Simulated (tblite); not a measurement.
**Geometry relaxation, with input and output: C₇H₁₁PSi**

- system: C₇H₁₁PSi, SMILES Cc1ccccc1P[SiH3]
- method: GFN2-xTB geometry optimisation, gas phase (tblite 0.8.0)

It belongs to a series of runs on one base structure; here: H replaced by o-tolyl.

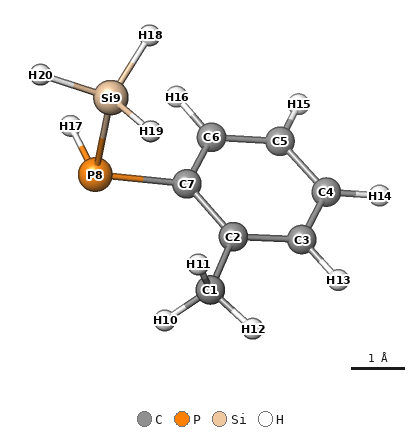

The starting structure (ball-and-stick view, seen at a tilt; atoms are numbered from 1 in the order of the input).

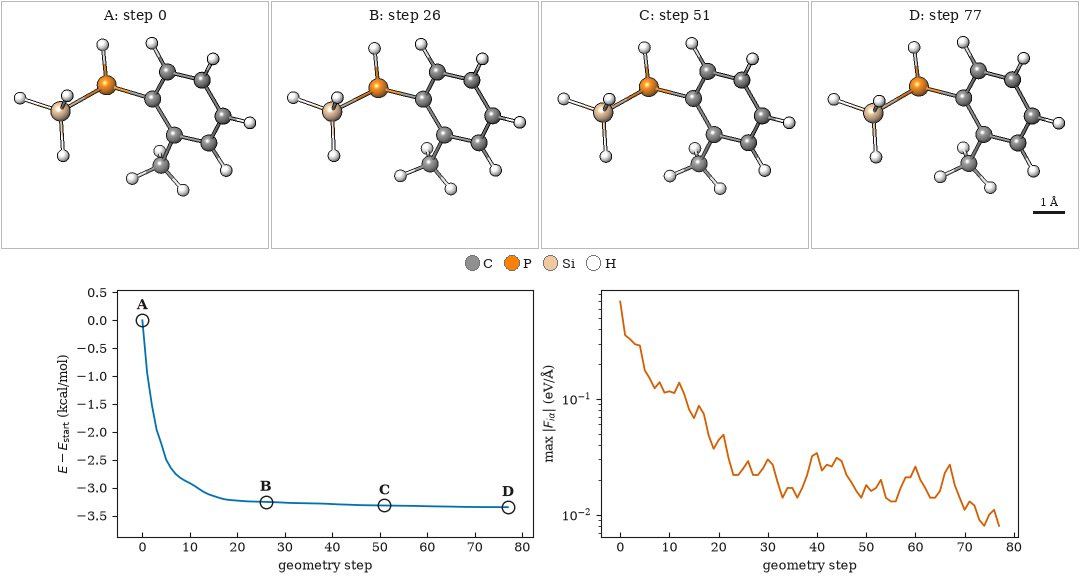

Frames of the relaxation (ball-and-stick view, seen at a tilt) above the curves, on which the letters mark them (steps are counted from 0).

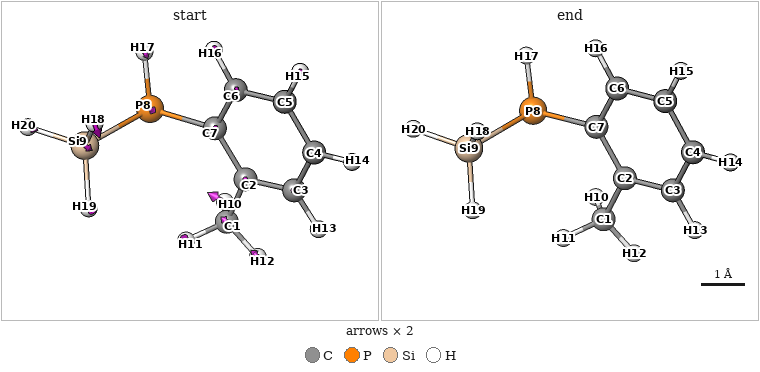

Before (left) and after (right) the relaxation, at one scale (ball-and-stick view, seen at a tilt). The pink arrows give the displacements, magnified 2 times. Over 77 geometry steps the energy falls by 3.35 kcal/mol. Largest force component: 0.69 eV/Å at the start, 0.008 eV/Å at the end. The atom that moves furthest after the best rigid fit is H10 (0.26 Å). By element the largest moves are H 0.26 Å, Si 0.12 Å, C 0.11 Å, P 0.11 Å. Among the contacts that change: C2–C7 1.420 → 1.399 Å, C3–C4 1.402 → 1.384 Å, P8–H17 1.409 → 1.393 Å, Si9–H19 1.480 → 1.463 Å. Among the angles that change: P8–Si9–H18 109.1° → 113.2°, C2–C7–P8 123.2° → 119.2°, C7–P8–H17 99.5° → 95.7°. (Atoms are counted from 1 in the order of the input.)

These pictures come from the run below.

## Input file
```
{"job": {"kind": "relax", "xc": "GFN2-xTB", "basis": "xTB"}, "charge": 0, "multiplicity": 1}
C     -1.199500    -1.881400    -0.518800
C     -1.026100    -0.410900    -0.219500
C     -1.907700     0.501100    -0.781400
C     -1.810500     1.877900    -0.535500
C     -0.808600     2.336700     0.320800
C      0.087500     1.440300     0.887100
C      0.011700     0.062900     0.626000
P      1.238600    -1.042600     1.428000
Si     2.849500    -0.995800    -0.109400
H     -1.348900    -2.453500     0.408600
H     -0.352600    -2.268900    -1.075800
H     -2.101700    -2.050900    -1.132600
H     -2.719800     0.159200    -1.428500
H     -2.508800     2.565000    -0.980000
H     -0.728100     3.410000     0.525800
H      0.860500     1.840800     1.558500
H      1.829300    -0.125800     2.320800
H      3.199800     0.413400    -0.402500
H      2.388500    -1.680600    -1.337300
H      4.042000    -1.686200     0.442800
```

The first line tells a small driver script what to run in tblite; the rest is the geometry in Å.

Command:
```bash
OMP_NUM_THREADS=1 python <driver script> task.json out
```

## The program's output
```
step      E/eV     max force
  0    -675.66952    0.996
  1    -675.71027    0.419
  2    -675.73522    0.381
  3    -675.75453    0.345
  4    -675.76549    0.338
  5    -675.77769    0.219
  6    -675.78423    0.171
  7    -675.78888    0.159
  8    -675.79194    0.171
  9    -675.79417    0.121
 10    -675.79601    0.123
 11    -675.79816    0.150
 12    -675.80067    0.161
 13    -675.80303    0.139
 14    -675.80476    0.091
 15    -675.80602    0.093
 16    -675.80721    0.120
 17    -675.80831    0.109
 18    -675.80897    0.065
 19    -675.80931    0.045
 20    -675.80958    0.060
 21    -675.80989    0.067
 22    -675.81015    0.042
 23    -675.81030    0.027
 24    -675.81038    0.026
 25    -675.81048    0.034
 26    -675.81059    0.038
 27    -675.81072    0.031
 28    -675.81085    0.032
 29    -675.81101    0.039
 30    -675.81120    0.040
 31    -675.81137    0.034
 32    -675.81147    0.022
 33    -675.81155    0.018
 34    -675.81162    0.020
 35    -675.81170    0.021
 36    -675.81178    0.021
 37    -675.81184    0.020
 38    -675.81193    0.029
 39    -675.81208    0.045
 40    -675.81227    0.047
 41    -675.81246    0.030
 42    -675.81259    0.030
 43    -675.81271    0.030
 44    -675.81284    0.040
 45    -675.81299    0.037
 46    -675.81311    0.024
 47    -675.81318    0.021
 48    -675.81324    0.020
 49    -675.81329    0.017
 50    -675.81334    0.019
 51    -675.81339    0.018
 52    -675.81344    0.018
 53    -675.81350    0.024
 54    -675.81355    0.019
 55    -675.81360    0.013
 56    -675.81364    0.014
 57    -675.81369    0.022
 58    -675.81377    0.027
 59    -675.81387    0.025
 60    -675.81396    0.028
 61    -675.81403    0.022
 62    -675.81409    0.024
 63    -675.81415    0.021
 64    -675.81420    0.018
 65    -675.81426    0.021
 66    -675.81433    0.024
 67    -675.81441    0.028
 68    -675.81448    0.019
 69    -675.81452    0.018
 70    -675.81455    0.014
 71    -675.81458    0.014
 72    -675.81461    0.013
 73    -675.81463    0.011
 74    -675.81464    0.011
 75    -675.81466    0.015
 76    -675.81469    0.015
 77    -675.81470    0.009
```

## Trajectory as extended XYZ (Å, eV, eV/Å), 5 of the 78 frames kept, from step=0 to step=77
```
20
Properties=species:S:1:pos:R:3:forces:R:3 step=0 energy=-675.66952
C    -1.1995   -1.8814   -0.5188   -0.5970   0.1350   0.0860
C    -1.0261   -0.4109   -0.2195    0.3850  -0.1230   0.2860
C    -1.9077    0.5011   -0.7814   -0.1830   0.6900  -0.0160
C    -1.8105    1.8779   -0.5355    0.5690  -0.6810   0.4520
C    -0.8086    2.3367    0.3208   -0.2600   0.0780  -0.2930
C     0.0875    1.4403    0.8871    0.0150   0.0360   0.0400
C     0.0117    0.0629    0.6260   -0.2340   0.5560  -0.1560
P     1.2386   -1.0426    1.4280   -0.4460  -0.3490   0.0970
Si    2.8495   -0.9958   -0.1094    0.3450   0.1620  -0.1670
H    -1.3489   -2.4535    0.4086    0.3380   0.1770  -0.2300
H    -0.3526   -2.2689   -1.0758    0.1720  -0.0830   0.1510
H    -2.1017   -2.0509   -1.1326    0.3650   0.1920   0.2040
H    -2.7198    0.1592   -1.4285    0.3570  -0.0120   0.2260
H    -2.5088    2.5650   -0.9800   -0.0470   0.0290  -0.0500
H    -0.7281    3.4100    0.5258    0.0140  -0.5010  -0.0260
H     0.8605    1.8408    1.5585   -0.3170  -0.3380  -0.3210
H     1.8293   -0.1258    2.3208   -0.1920  -0.0060  -0.3720
H     3.1998    0.4134   -0.4025   -0.0040  -0.2750  -0.0720
H     2.3885   -1.6806   -1.3373    0.0640   0.1580   0.2700
H     4.0420   -1.6862    0.4428   -0.3440   0.1550  -0.1080
20
Properties=species:S:1:pos:R:3:forces:R:3 step=19 energy=-675.80931
C    -1.1611   -1.8610   -0.4930    0.0260   0.0240   0.0110
C    -1.0250   -0.3950   -0.2233    0.0080   0.0190   0.0060
C    -1.9071    0.5175   -0.7810    0.0000   0.0030  -0.0140
C    -1.7988    1.8726   -0.5195   -0.0120  -0.0080  -0.0070
C    -0.7985    2.3331    0.3176   -0.0040   0.0100  -0.0080
C     0.0917    1.4379    0.8787   -0.0010   0.0050   0.0030
C    -0.0054    0.0770    0.6103   -0.0010   0.0120   0.0230
P     1.1531   -1.1054    1.3763   -0.0280   0.0000   0.0100
Si    2.8076   -0.9736   -0.1253   -0.0230  -0.0040   0.0230
H    -1.2377   -2.4023    0.4513   -0.0060  -0.0150  -0.0160
H    -0.2779   -2.2335   -1.0137   -0.0080  -0.0120  -0.0150
H    -2.0425   -2.0672   -1.0973    0.0370  -0.0130   0.0230
H    -2.6947    0.1581   -1.4281   -0.0170   0.0070  -0.0090
H    -2.4982    2.5663   -0.9622   -0.0040  -0.0020  -0.0050
H    -0.7119    3.3874    0.5350    0.0050   0.0060   0.0040
H     0.8705    1.7969    1.5386    0.0060  -0.0030  -0.0010
H     1.7263   -0.1782    2.2435    0.0180  -0.0220   0.0000
H     3.1959    0.3987   -0.4585   -0.0150   0.0100  -0.0130
H     2.3703   -1.6541   -1.3450    0.0090  -0.0020   0.0080
H     3.9383   -1.6646    0.4925    0.0100  -0.0170  -0.0230
20
Properties=species:S:1:pos:R:3:forces:R:3 step=38 energy=-675.81193
C    -1.1361   -1.8548   -0.4917   -0.0130  -0.0040  -0.0060
C    -1.0191   -0.3881   -0.2171    0.0030  -0.0110  -0.0030
C    -1.9020    0.5191   -0.7820    0.0010  -0.0040  -0.0110
C    -1.7993    1.8752   -0.5232    0.0220  -0.0110   0.0060
C    -0.8002    2.3390    0.3143    0.0060   0.0080   0.0120
C     0.0888    1.4479    0.8858   -0.0010  -0.0010   0.0100
C    -0.0074    0.0860    0.6248   -0.0060   0.0020  -0.0010
P     1.1376   -1.1103    1.3901    0.0130   0.0000   0.0100
Si    2.7816   -0.9873   -0.1253   -0.0170   0.0130   0.0200
H    -1.2007   -2.4057    0.4484    0.0130   0.0070  -0.0160
H    -0.2539   -2.2133   -1.0245   -0.0060   0.0000   0.0070
H    -2.0180   -2.0724   -1.0900    0.0030  -0.0040   0.0000
H    -2.6846    0.1561   -1.4331   -0.0140   0.0000  -0.0080
H    -2.4981    2.5667   -0.9707    0.0050  -0.0090   0.0020
H    -0.7132    3.3944    0.5257    0.0020   0.0100   0.0040
H     0.8659    1.8100    1.5466   -0.0060   0.0020  -0.0020
H     1.7331   -0.1976    2.2577    0.0040   0.0100  -0.0060
H     3.1446    0.3917   -0.4601    0.0030   0.0050  -0.0160
H     2.3460   -1.6720   -1.3421   -0.0150  -0.0060  -0.0080
H     3.9298   -1.6738    0.4633    0.0050  -0.0070   0.0070
20
Properties=species:S:1:pos:R:3:forces:R:3 step=58 energy=-675.81377
C    -1.1126   -1.8533   -0.4985   -0.0030  -0.0060   0.0020
C    -1.0079   -0.3880   -0.2116    0.0060  -0.0070  -0.0090
C    -1.8829    0.5180   -0.7912   -0.0090   0.0030   0.0140
C    -1.7872    1.8740   -0.5281    0.0190   0.0000  -0.0070
C    -0.8029    2.3414    0.3250    0.0000   0.0030   0.0050
C     0.0771    1.4513    0.9110   -0.0010   0.0030   0.0040
C    -0.0119    0.0893    0.6474   -0.0030   0.0050  -0.0090
P     1.1375   -1.0943    1.4230    0.0210  -0.0080  -0.0030
Si    2.7478   -0.9972   -0.1305   -0.0170   0.0080   0.0190
H    -1.1431   -2.4173    0.4352   -0.0020   0.0120   0.0000
H    -0.2388   -2.1929   -1.0566   -0.0060   0.0000  -0.0080
H    -2.0054   -2.0773   -1.0784    0.0100   0.0020   0.0110
H    -2.6547    0.1539   -1.4552    0.0020   0.0090   0.0000
H    -2.4792    2.5642   -0.9875   -0.0030  -0.0020  -0.0040
H    -0.7174    3.3976    0.5353   -0.0150  -0.0050   0.0030
H     0.8439    1.8136    1.5835   -0.0080   0.0070  -0.0010
H     1.7473   -0.1639    2.2620   -0.0010  -0.0030  -0.0050
H     3.1028    0.3739   -0.5065    0.0020  -0.0100   0.0000
H     2.2745   -1.7029   -1.3210    0.0010  -0.0090  -0.0160
H     3.9078   -1.6794    0.4397    0.0070   0.0010   0.0040
20
Properties=species:S:1:pos:R:3:forces:R:3 step=77 energy=-675.81470
C    -1.1008   -1.8484   -0.4974   -0.0020  -0.0010  -0.0010
C    -0.9963   -0.3823   -0.2155   -0.0010  -0.0010  -0.0010
C    -1.8663    0.5219   -0.8053   -0.0050   0.0000   0.0040
C    -1.7802    1.8773   -0.5375   -0.0010  -0.0010   0.0030
C    -0.8175    2.3450    0.3394   -0.0050   0.0010   0.0050
C     0.0608    1.4577    0.9321    0.0040   0.0050  -0.0040
C    -0.0109    0.0972    0.6546   -0.0040   0.0030   0.0010
P     1.1411   -1.0845    1.4295    0.0080  -0.0010  -0.0010
Si    2.7374   -1.0150   -0.1391   -0.0060   0.0010   0.0060
H    -1.0948   -2.4085    0.4390    0.0050  -0.0020  -0.0040
H    -0.2476   -2.1847   -1.0879   -0.0010   0.0010  -0.0010
H    -2.0130   -2.0787   -1.0431    0.0000   0.0000   0.0010
H    -2.6272    0.1566   -1.4810    0.0000   0.0050  -0.0030
H    -2.4674    2.5658   -1.0067   -0.0030  -0.0030   0.0000
H    -0.7508    3.3994    0.5648    0.0040   0.0000  -0.0040
H     0.8112    1.8227    1.6211    0.0040  -0.0020   0.0000
H     1.7651   -0.1500    2.2530   -0.0020   0.0020  -0.0010
H     3.0897    0.3482   -0.5450    0.0000  -0.0060   0.0020
H     2.2596   -1.7445   -1.3142    0.0030  -0.0040  -0.0030
H     3.9027   -1.6848    0.4360    0.0010   0.0030   0.0030
```

## Key numbers

- outcome: converged
- total energy: −675.8147 eV
- hardware: 1 CPU thread, shared host
- peak memory: 0.18 GiB
